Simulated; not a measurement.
## Run report: WHF5, molecular dynamics (part 1 of 4)

System: WHF5.
Method: RHF/def2-SVP.

It belongs to a series of runs on one base structure; here: dynamics from the start. Figures and captions count atoms from 1; the log counts them from 0 in places.

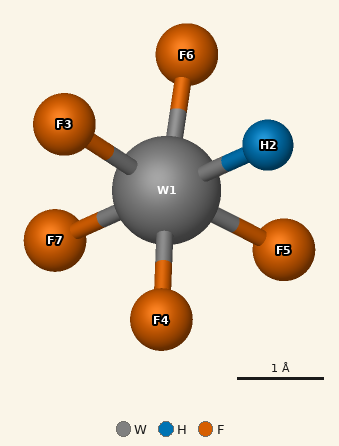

The input geometry (ball-and-stick view, seen at a tilt; atoms are numbered from 1 in the order of the input). Sticks mark near contacts. Bond lengths as drawn: F–W 1.82 to 1.88 Å and H–W 1.71 Å.

The input
```yaml
crystal:
  periodic: [false, false, false]
  atoms:
    - { symbol: W, position_ang: [0.0, 0.0, -0.066652] }
    - { symbol: H, position_ang: [0.0, 0.0, 1.638821] }
    - { symbol: F, position_ang: [1.814264, 0.0, 0.060931] }
    - { symbol: F, position_ang: [0.0, 1.814264, 0.060931] }
    - { symbol: F, position_ang: [-1.814264, 0.0, 0.060931] }
    - { symbol: F, position_ang: [0.0, -1.814264, 0.060931] }
    - { symbol: F, position_ang: [0.0, 0.0, -1.945892] }
basis:
  gaussian: { orbitals: def2-SVP }
hamiltonian:
  xc: hf
md:
  timestep: 1.0
  n_steps: 100
  ensemble: nvt_langevin
  temperature: 2000.0
  initial_velocities: maxwell_boltzmann
  seed: 175074
  friction: 0.001
  temperature_schedule:
    - { n_steps: 25, end_temperature: 2000.0 }
    - { n_steps: 75, end_temperature: 6000.0 }
```

Launch command:
```bash
dft run input.yaml --threads 1 --pin off --max-ram 2048MiB --backend cpu --events-out ev --progress --plain --runs-dir out
```

What the program printed
```
Engine: dft, x86_64-unknown-linux-gnu
Functional definition: HF
  exchange = exact_x
  correlation = 0
1099 factors; integrals over basis functions are off by at most 3.0e-4 eV
mean field evaluation 1: about -15333.7682 eV, gradient 7.2e1 eV
mean field evaluation 2: about -15333.9728 eV, gradient 7.3e1 eV
mean field evaluation 4: about -15343.5480 eV, gradient 3.3e0 eV
mean field evaluation 8: about -15343.6309 eV, gradient 4.4e-1 eV
mean field evaluation 16: about -15343.6316 eV, gradient 2.2e-5 eV
mean field -15343.63163823 eV, -563.8680624181 hartree, gradient 2.2e-5 eV, S^2 0.000000; 0 other end points of the search recorded, 0 dependent functions left out
the calculation of the forces begins
reference -15343.63163823 eV, -563.8680624181 hartree; 30, 30 occupied and 77, 77 virtual orbitals, 1099 factors
md step     0: t =     0.00 fs  T =  1714.3 K (target 2000.0 K)  F+E_penalty+E_count = -15343.63163823 eV  E_kin = 1.551120 eV  (41 SCF iters)
these checks for a lower state are left out or cut short: starts, cluster_reference, orbital_swaps, neighbouring_geometries, increment
1099 factors; integrals over basis functions are off by at most 3.1e-4 eV
mean field -15343.61288851 eV, -563.8673733782 hartree, gradient 2.3e-5 eV, S^2 0.000000; 0 other end points of the search recorded, 0 dependent functions left out
the calculation of the forces begins
reference -15343.61288851 eV, -563.8673733782 hartree; 30, 30 occupied and 77, 77 virtual orbitals, 1099 factors
md step     1: t =     1.00 fs  T =  1659.3 K (target 2000.0 K)  F+E_penalty+E_count = -15343.61288851 eV  E_kin = 1.501407 eV  (43 SCF iters)
[... from here on the SCF iterations and repeated set-up lines of each step are left out, up to the last step ...]
md step     2: t =     2.00 fs  T =  1623.4 K (target 2000.0 K)  F+E_penalty+E_count = -15343.56037999 eV  E_kin = 1.468858 eV  (44 SCF iters)
md step     3: t =     3.00 fs  T =  1565.7 K (target 2000.0 K)  F+E_penalty+E_count = -15343.48360940 eV  E_kin = 1.416702 eV  (44 SCF iters)
md step     4: t =     4.00 fs  T =  1441.2 K (target 2000.0 K)  F+E_penalty+E_count = -15343.39303169 eV  E_kin = 1.304069 eV  (44 SCF iters)
md step     5: t =     5.00 fs  T =  1366.6 K (target 2000.0 K)  F+E_penalty+E_count = -15343.29428008 eV  E_kin = 1.236498 eV  (44 SCF iters)
md step     6: t =     6.00 fs  T =  1228.7 K (target 2000.0 K)  F+E_penalty+E_count = -15343.18932524 eV  E_kin = 1.111756 eV  (44 SCF iters)
md step     7: t =     7.00 fs  T =  1148.8 K (target 2000.0 K)  F+E_penalty+E_count = -15343.08558600 eV  E_kin = 1.039432 eV  (47 SCF iters)
md step     8: t =     8.00 fs  T =  1070.5 K (target 2000.0 K)  F+E_penalty+E_count = -15342.99195307 eV  E_kin = 0.968653 eV  (47 SCF iters)
md step     9: t =     9.00 fs  T =  1045.2 K (target 2000.0 K)  F+E_penalty+E_count = -15342.92470929 eV  E_kin = 0.945760 eV  (47 SCF iters)
md step    10: t =    10.00 fs  T =   992.6 K (target 2000.0 K)  F+E_penalty+E_count = -15342.89854811 eV  E_kin = 0.898170 eV  (47 SCF iters)
md step    11: t =    11.00 fs  T =  1039.8 K (target 2000.0 K)  F+E_penalty+E_count = -15342.91164761 eV  E_kin = 0.940859 eV  (47 SCF iters)
md step    12: t =    12.00 fs  T =  1113.8 K (target 2000.0 K)  F+E_penalty+E_count = -15342.96265762 eV  E_kin = 1.007824 eV  (48 SCF iters)
md step    13: t =    13.00 fs  T =  1125.4 K (target 2000.0 K)  F+E_penalty+E_count = -15343.04267230 eV  E_kin = 1.018241 eV  (47 SCF iters)
md step    14: t =    14.00 fs  T =  1226.9 K (target 2000.0 K)  F+E_penalty+E_count = -15343.12792802 eV  E_kin = 1.110143 eV  (47 SCF iters)
md step    15: t =    15.00 fs  T =  1357.5 K (target 2000.0 K)  F+E_penalty+E_count = -15343.19990065 eV  E_kin = 1.228301 eV  (45 SCF iters)
md step    16: t =    16.00 fs  T =  1422.7 K (target 2000.0 K)  F+E_penalty+E_count = -15343.24467959 eV  E_kin = 1.287332 eV  (46 SCF iters)
md step    17: t =    17.00 fs  T =  1431.3 K (target 2000.0 K)  F+E_penalty+E_count = -15343.25380395 eV  E_kin = 1.295058 eV  (47 SCF iters)
md step    18: t =    18.00 fs  T =  1402.7 K (target 2000.0 K)  F+E_penalty+E_count = -15343.22196080 eV  E_kin = 1.269148 eV  (73 SCF iters)
md step    19: t =    19.00 fs  T =  1303.0 K (target 2000.0 K)  F+E_penalty+E_count = -15343.15036228 eV  E_kin = 1.179013 eV  (47 SCF iters)
md step    20: t =    20.00 fs  T =  1197.1 K (target 2000.0 K)  F+E_penalty+E_count = -15343.04783174 eV  E_kin = 1.083134 eV  (45 SCF iters)
md step    21: t =    21.00 fs  T =  1067.1 K (target 2000.0 K)  F+E_penalty+E_count = -15342.93569977 eV  E_kin = 0.965574 eV  (47 SCF iters)
md step    22: t =    22.00 fs  T =   950.0 K (target 2000.0 K)  F+E_penalty+E_count = -15342.84614380 eV  E_kin = 0.859591 eV  (47 SCF iters)
md step    23: t =    23.00 fs  T =   920.2 K (target 2000.0 K)  F+E_penalty+E_count = -15342.80002819 eV  E_kin = 0.832632 eV  (46 SCF iters)
md step    24: t =    24.00 fs  T =   903.0 K (target 2000.0 K)  F+E_penalty+E_count = -15342.80929692 eV  E_kin = 0.817087 eV  (47 SCF iters)
md step    25: t =    25.00 fs  T =   978.2 K (target 2000.0 K)  F+E_penalty+E_count = -15342.86874316 eV  E_kin = 0.885138 eV  (47 SCF iters)
md step    26: t =    26.00 fs  T =  1085.0 K (target 2026.7 K)  F+E_penalty+E_count = -15342.95679698 eV  E_kin = 0.981686 eV  (47 SCF iters)
md step    27: t =    27.00 fs  T =  1169.1 K (target 2080.0 K)  F+E_penalty+E_count = -15343.04391415 eV  E_kin = 1.057831 eV  (47 SCF iters)
md step    28: t =    28.00 fs  T =  1224.4 K (target 2133.3 K)  F+E_penalty+E_count = -15343.10856057 eV  E_kin = 1.107890 eV  (47 SCF iters)
md step    29: t =    29.00 fs  T =  1203.8 K (target 2186.7 K)  F+E_penalty+E_count = -15343.14025082 eV  E_kin = 1.089249 eV  (47 SCF iters)
md step    30: t =    30.00 fs  T =  1178.2 K (target 2240.0 K)  F+E_penalty+E_count = -15343.13591873 eV  E_kin = 1.066084 eV  (47 SCF iters)
md step    31: t =    31.00 fs  T =  1219.6 K (target 2293.3 K)  F+E_penalty+E_count = -15343.10440586 eV  E_kin = 1.103499 eV  (47 SCF iters)
md step    32: t =    32.00 fs  T =  1112.1 K (target 2346.7 K)  F+E_penalty+E_count = -15343.06058190 eV  E_kin = 1.006226 eV  (46 SCF iters)
md step    33: t =    33.00 fs  T =  1094.4 K (target 2400.0 K)  F+E_penalty+E_count = -15343.02500854 eV  E_kin = 0.990220 eV  (47 SCF iters)
md step    34: t =    34.00 fs  T =  1084.5 K (target 2453.3 K)  F+E_penalty+E_count = -15343.01156838 eV  E_kin = 0.981262 eV  (47 SCF iters)
md step    35: t =    35.00 fs  T =  1073.9 K (target 2506.7 K)  F+E_penalty+E_count = -15343.02537419 eV  E_kin = 0.971701 eV  (47 SCF iters)
md step    36: t =    36.00 fs  T =  1131.3 K (target 2560.0 K)  F+E_penalty+E_count = -15343.06532528 eV  E_kin = 1.023592 eV  (48 SCF iters)
md step    37: t =    37.00 fs  T =  1173.8 K (target 2613.3 K)  F+E_penalty+E_count = -15343.12259963 eV  E_kin = 1.062071 eV  (46 SCF iters)
md step    38: t =    38.00 fs  T =  1236.2 K (target 2666.7 K)  F+E_penalty+E_count = -15343.18522860 eV  E_kin = 1.118518 eV  (44 SCF iters)
md step    39: t =    39.00 fs  T =  1274.4 K (target 2720.0 K)  F+E_penalty+E_count = -15343.24239105 eV  E_kin = 1.153127 eV  (45 SCF iters)
md step    40: t =    40.00 fs  T =  1292.2 K (target 2773.3 K)  F+E_penalty+E_count = -15343.28859475 eV  E_kin = 1.169241 eV  (45 SCF iters)
md step    41: t =    41.00 fs  T =  1263.0 K (target 2826.7 K)  F+E_penalty+E_count = -15343.32564018 eV  E_kin = 1.142742 eV  (45 SCF iters)
md step    42: t =    42.00 fs  T =  1278.2 K (target 2880.0 K)  F+E_penalty+E_count = -15343.35142211 eV  E_kin = 1.156556 eV  (44 SCF iters)
md step    43: t =    43.00 fs  T =  1300.7 K (target 2933.3 K)  F+E_penalty+E_count = -15343.35996148 eV  E_kin = 1.176884 eV  (44 SCF iters)
md step    44: t =    44.00 fs  T =  1291.6 K (target 2986.7 K)  F+E_penalty+E_count = -15343.34461833 eV  E_kin = 1.168704 eV  (43 SCF iters)
md step    45: t =    45.00 fs  T =  1295.5 K (target 3040.0 K)  F+E_penalty+E_count = -15343.30299549 eV  E_kin = 1.172153 eV  (44 SCF iters)
md step    46: t =    46.00 fs  T =  1308.3 K (target 3093.3 K)  F+E_penalty+E_count = -15343.24439615 eV  E_kin = 1.183808 eV  (44 SCF iters)
md step    47: t =    47.00 fs  T =  1268.2 K (target 3146.7 K)  F+E_penalty+E_count = -15343.18144881 eV  E_kin = 1.147474 eV  (45 SCF iters)
md step    48: t =    48.00 fs  T =  1239.5 K (target 3200.0 K)  F+E_penalty+E_count = -15343.12511064 eV  E_kin = 1.121563 eV  (45 SCF iters)
md step    49: t =    49.00 fs  T =  1170.2 K (target 3253.3 K)  F+E_penalty+E_count = -15343.08150004 eV  E_kin = 1.058842 eV  (43 SCF iters)
md step    50: t =    50.00 fs  T =  1107.5 K (target 3306.7 K)  F+E_penalty+E_count = -15343.04986126 eV  E_kin = 1.002085 eV  (69 SCF iters)
md step    51: t =    51.00 fs  T =  1097.7 K (target 3360.0 K)  F+E_penalty+E_count = -15343.02864021 eV  E_kin = 0.993220 eV  (43 SCF iters)
md step    52: t =    52.00 fs  T =  1061.4 K (target 3413.3 K)  F+E_penalty+E_count = -15343.01751846 eV  E_kin = 0.960362 eV  (44 SCF iters)
md step    53: t =    53.00 fs  T =  1068.0 K (target 3466.7 K)  F+E_penalty+E_count = -15343.02070699 eV  E_kin = 0.966360 eV  (43 SCF iters)
md step    54: t =    54.00 fs  T =  1094.5 K (target 3520.0 K)  F+E_penalty+E_count = -15343.05169618 eV  E_kin = 0.990314 eV  (42 SCF iters)
md step    55: t =    55.00 fs  T =  1201.9 K (target 3573.3 K)  F+E_penalty+E_count = -15343.11612091 eV  E_kin = 1.087520 eV  (43 SCF iters)
md step    56: t =    56.00 fs  T =  1270.4 K (target 3626.7 K)  F+E_penalty+E_count = -15343.19972790 eV  E_kin = 1.149481 eV  (42 SCF iters)
md step    57: t =    57.00 fs  T =  1321.8 K (target 3680.0 K)  F+E_penalty+E_count = -15343.27718153 eV  E_kin = 1.195978 eV  (43 SCF iters)
md step    58: t =    58.00 fs  T =  1413.1 K (target 3733.3 K)  F+E_penalty+E_count = -15343.32484279 eV  E_kin = 1.278603 eV  (43 SCF iters)
md step    59: t =    59.00 fs  T =  1418.1 K (target 3786.7 K)  F+E_penalty+E_count = -15343.33040997 eV  E_kin = 1.283114 eV  (43 SCF iters)
md step    60: t =    60.00 fs  T =  1336.9 K (target 3840.0 K)  F+E_penalty+E_count = -15343.30092728 eV  E_kin = 1.209634 eV  (43 SCF iters)
md step    61: t =    61.00 fs  T =  1290.1 K (target 3893.3 K)  F+E_penalty+E_count = -15343.24708149 eV  E_kin = 1.167341 eV  (43 SCF iters)
md step    62: t =    62.00 fs  T =  1255.6 K (target 3946.7 K)  F+E_penalty+E_count = -15343.18096771 eV  E_kin = 1.136072 eV  (44 SCF iters)
md step    63: t =    63.00 fs  T =  1230.0 K (target 4000.0 K)  F+E_penalty+E_count = -15343.12186107 eV  E_kin = 1.112929 eV  (43 SCF iters)
md step    64: t =    64.00 fs  T =  1094.2 K (target 4053.3 K)  F+E_penalty+E_count = -15343.08223027 eV  E_kin = 0.990077 eV  (43 SCF iters)
md step    65: t =    65.00 fs  T =  1134.6 K (target 4106.7 K)  F+E_penalty+E_count = -15343.06254616 eV  E_kin = 1.026614 eV  (43 SCF iters)
md step    66: t =    66.00 fs  T =  1126.3 K (target 4160.0 K)  F+E_penalty+E_count = -15343.04851418 eV  E_kin = 1.019065 eV  (43 SCF iters)
md step    67: t =    67.00 fs  T =  1150.2 K (target 4213.3 K)  F+E_penalty+E_count = -15343.02792044 eV  E_kin = 1.040716 eV  (43 SCF iters)
md step    68: t =    68.00 fs  T =  1181.9 K (target 4266.7 K)  F+E_penalty+E_count = -15343.00489840 eV  E_kin = 1.069434 eV  (43 SCF iters)
md step    69: t =    69.00 fs  T =  1227.4 K (target 4320.0 K)  F+E_penalty+E_count = -15342.99143127 eV  E_kin = 1.110568 eV  (43 SCF iters)
md step    70: t =    70.00 fs  T =  1187.0 K (target 4373.3 K)  F+E_penalty+E_count = -15343.00639040 eV  E_kin = 1.074011 eV  (44 SCF iters)
md step    71: t =    71.00 fs  T =  1219.8 K (target 4426.7 K)  F+E_penalty+E_count = -15343.06409837 eV  E_kin = 1.103726 eV  (45 SCF iters)
md step    72: t =    72.00 fs  T =  1461.7 K (target 4480.0 K)  F+E_penalty+E_count = -15343.14712553 eV  E_kin = 1.322613 eV  (42 SCF iters)
md step    73: t =    73.00 fs  T =  1539.3 K (target 4533.3 K)  F+E_penalty+E_count = -15343.21260432 eV  E_kin = 1.392813 eV  (43 SCF iters)
md step    74: t =    74.00 fs  T =  1599.7 K (target 4586.7 K)  F+E_penalty+E_count = -15343.23140946 eV  E_kin = 1.447484 eV  (43 SCF iters)
md step    75: t =    75.00 fs  T =  1568.3 K (target 4640.0 K)  F+E_penalty+E_count = -15343.20927693 eV  E_kin = 1.419070 eV  (43 SCF iters)
md step    76: t =    76.00 fs  T =  1489.3 K (target 4693.3 K)  F+E_penalty+E_count = -15343.16361126 eV  E_kin = 1.347534 eV  (42 SCF iters)
md step    77: t =    77.00 fs  T =  1469.7 K (target 4746.7 K)  F+E_penalty+E_count = -15343.11049082 eV  E_kin = 1.329810 eV  (43 SCF iters)
md step    78: t =    78.00 fs  T =  1488.2 K (target 4800.0 K)  F+E_penalty+E_count = -15343.06693082 eV  E_kin = 1.346538 eV  (44 SCF iters)
md step    79: t =    79.00 fs  T =  1441.1 K (target 4853.3 K)  F+E_penalty+E_count = -15343.05053835 eV  E_kin = 1.303928 eV  (45 SCF iters)
md step    80: t =    80.00 fs  T =  1542.9 K (target 4906.7 K)  F+E_penalty+E_count = -15343.05761706 eV  E_kin = 1.396009 eV  (42 SCF iters)
md step    81: t =    81.00 fs  T =  1596.9 K (target 4960.0 K)  F+E_penalty+E_count = -15343.06225170 eV  E_kin = 1.444907 eV  (43 SCF iters)
md step    82: t =    82.00 fs  T =  1474.6 K (target 5013.3 K)  F+E_penalty+E_count = -15343.03963316 eV  E_kin = 1.334238 eV  (42 SCF iters)
md step    83: t =    83.00 fs  T =  1448.4 K (target 5066.7 K)  F+E_penalty+E_count = -15342.97480461 eV  E_kin = 1.310577 eV  (67 SCF iters)
md step    84: t =    84.00 fs  T =  1352.8 K (target 5120.0 K)  F+E_penalty+E_count = -15342.87640541 eV  E_kin = 1.224069 eV  (42 SCF iters)
md step    85: t =    85.00 fs  T =  1274.2 K (target 5173.3 K)  F+E_penalty+E_count = -15342.79318787 eV  E_kin = 1.152954 eV  (43 SCF iters)
md step    86: t =    86.00 fs  T =  1376.6 K (target 5226.7 K)  F+E_penalty+E_count = -15342.78561246 eV  E_kin = 1.245566 eV  (43 SCF iters)
md step    87: t =    87.00 fs  T =  1408.2 K (target 5280.0 K)  F+E_penalty+E_count = -15342.86301474 eV  E_kin = 1.274127 eV  (43 SCF iters)
md step    88: t =    88.00 fs  T =  1484.4 K (target 5333.3 K)  F+E_penalty+E_count = -15342.97337621 eV  E_kin = 1.343157 eV  (42 SCF iters)
md step    89: t =    89.00 fs  T =  1605.3 K (target 5386.7 K)  F+E_penalty+E_count = -15343.04477841 eV  E_kin = 1.452517 eV  (43 SCF iters)
md step    90: t =    90.00 fs  T =  1519.3 K (target 5440.0 K)  F+E_penalty+E_count = -15343.04402855 eV  E_kin = 1.374729 eV  (43 SCF iters)
md step    91: t =    91.00 fs  T =  1456.6 K (target 5493.3 K)  F+E_penalty+E_count = -15342.99120399 eV  E_kin = 1.317948 eV  (43 SCF iters)
md step    92: t =    92.00 fs  T =  1380.9 K (target 5546.7 K)  F+E_penalty+E_count = -15342.92394990 eV  E_kin = 1.249480 eV  (43 SCF iters)
md step    93: t =    93.00 fs  T =  1389.2 K (target 5600.0 K)  F+E_penalty+E_count = -15342.87347335 eV  E_kin = 1.256965 eV  (43 SCF iters)
md step    94: t =    94.00 fs  T =  1417.6 K (target 5653.3 K)  F+E_penalty+E_count = -15342.85260710 eV  E_kin = 1.282681 eV  (45 SCF iters)
md step    95: t =    95.00 fs  T =  1440.9 K (target 5706.7 K)  F+E_penalty+E_count = -15342.85839378 eV  E_kin = 1.303762 eV  (44 SCF iters)
md step    96: t =    96.00 fs  T =  1559.4 K (target 5760.0 K)  F+E_penalty+E_count = -15342.88621308 eV  E_kin = 1.411016 eV  (42 SCF iters)
md step    97: t =    97.00 fs  T =  1665.5 K (target 5813.3 K)  F+E_penalty+E_count = -15342.92401433 eV  E_kin = 1.506943 eV  (43 SCF iters)
md step    98: t =    98.00 fs  T =  1686.3 K (target 5866.7 K)  F+E_penalty+E_count = -15342.94777747 eV  E_kin = 1.525784 eV  (43 SCF iters)
md step    99: t =    99.00 fs  T =  1664.0 K (target 5920.0 K)  F+E_penalty+E_count = -15342.93844283 eV  E_kin = 1.505650 eV  (43 SCF iters)
these checks for a lower state are left out or cut short: starts, cluster_reference, orbital_swaps, neighbouring_geometries, increment
1103 factors; integrals over basis functions are off by at most 2.9e-4 eV
mean field -15342.90335938 eV, -563.8412986638 hartree, gradient 2.4e-5 eV, S^2 0.000000; 0 other end points of the search recorded, 0 dependent functions left out
the calculation of the forces begins
reference -15342.90335938 eV, -563.8412986638 hartree; 30, 30 occupied and 77, 77 virtual orbitals, 1103 factors
1103 factors; integrals over basis functions are off by at most 2.9e-4 eV
mean field evaluation 992: about -15342.9034 eV, gradient 3.0e-4 eV
mean field -15342.90335938 eV, -563.8412986638 hartree, gradient 2.3e-5 eV, S^2 0.000000; 1 other end points of the search recorded, 0 dependent functions left out
the calculation of the forces begins
reference -15342.90335938 eV, -563.8412986638 hartree; 30, 30 occupied and 77, 77 virtual orbitals, 1103 factors
md step   100: t =   100.00 fs  T =  1561.1 K (target 5973.3 K)  F+E_penalty+E_count = -15342.90335938 eV  E_kin = 1.412543 eV  (67 SCF iters)
```

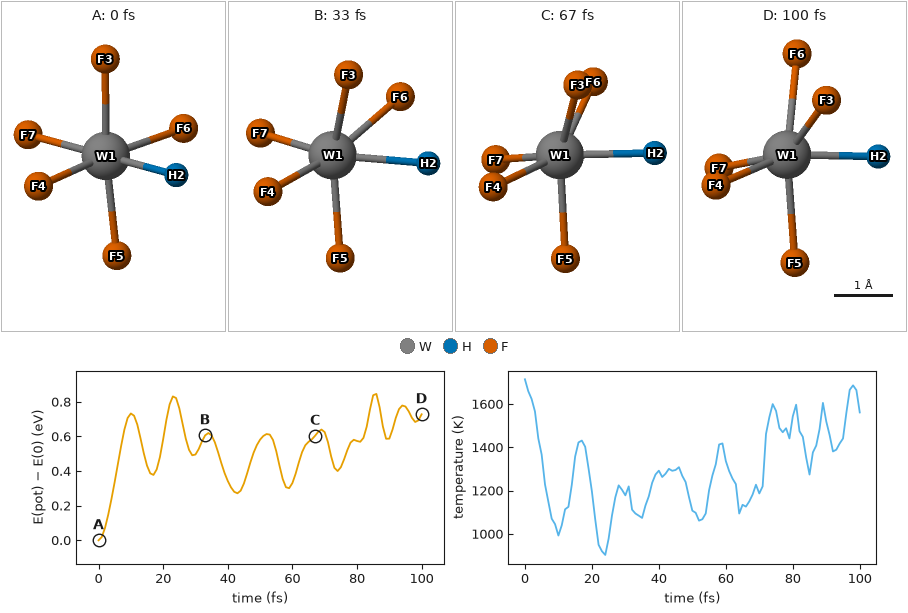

Frames of the molecular dynamics (ball-and-stick, seen at a tilt) above the curves, on which the letters mark them. The trajectory kept here has 101 frames over 100 fs. The temperature starts at 1714 K, ranges from 903 to 1714 K and averages 1370 K over the second half. The potential energy ends 0.728 eV above its first value. After an unweighted best fit of the last frame on the first, the root-mean-square displacement is 0.85 Å.

```
Total energy: -15342.90335938 eV, -563.8412986638 hartree
Atom 0 at    -0.106606     0.040220     0.052120 Å, force    -2.750190     0.086366    -4.041283 eV/Å
Atom 1 at    -0.332711    -0.963996     1.270702 Å, force    -1.511848    -0.834518     1.315969 eV/Å
Atom 2 at     1.297241     0.184099     1.097465 Å, force     2.898820     1.747993     2.654141 eV/Å
Atom 3 at     0.109789     1.849302    -0.199574 Å, force    -0.026295    -0.014526     0.692330 eV/Å
Atom 4 at    -1.977839     0.438796     0.331501 Å, force     2.469092    -0.647929     1.187540 eV/Å
Atom 5 at     1.095063    -1.292302    -0.536995 Å, force    -1.868013     0.551689    -0.531796 eV/Å
Atom 6 at    -0.873382    -0.168379    -1.582390 Å, force     0.788434    -0.889075    -1.276901 eV/Å
Dipole moment:     0.098919    -0.159689     0.322460 e Å
```

Trajectory as extended XYZ (Å, eV, eV/Å), 101 frames, from step=0 to step=100
```
7
Properties=species:S:1:pos:R:3:forces:R:3 step=0 time_fs=0.0 energy=-15343.63164 temperature=1714.3
W     0.0000    0.0000   -0.0667    0.0000   0.0000   0.0003
H     0.0000    0.0000    1.6388    0.0000   0.0000  -0.0001
F     1.8143    0.0000    0.0609    0.0001   0.0000  -0.0001
F     0.0000    1.8143    0.0609    0.0000   0.0001  -0.0001
F    -1.8143    0.0000    0.0609   -0.0001   0.0000  -0.0001
F     0.0000   -1.8143    0.0609    0.0000  -0.0001  -0.0001
F     0.0000    0.0000   -1.9459    0.0000   0.0000   0.0002
7
Properties=species:S:1:pos:R:3:forces:R:3 step=1 time_fs=1.0 energy=-15343.61289 temperature=1659.3
W     0.0007   -0.0020   -0.0680   -0.6533   0.4317  -0.4769
H     0.0604   -0.0037    1.6120   -0.1527  -0.0183   0.4647
F     1.8009    0.0012    0.0785    0.5278   0.0481  -0.1140
F    -0.0028    1.8169    0.0617    0.0202  -0.1291  -0.0190
F    -1.8208    0.0148    0.0704    0.2745  -0.0908   0.0861
F     0.0165   -1.8104    0.0531   -0.1130  -0.2415   0.0263
F    -0.0046   -0.0041   -1.9509    0.0965  -0.0001   0.0328
```

The run behind this (7 atoms in its input) took 4.6 min of wall time on one thread of Intel Xeon at 2.6 GHz (Ice Lake), with a peak memory of 0.24 GiB. The host was shared, so the time is rough. The program was a development build.
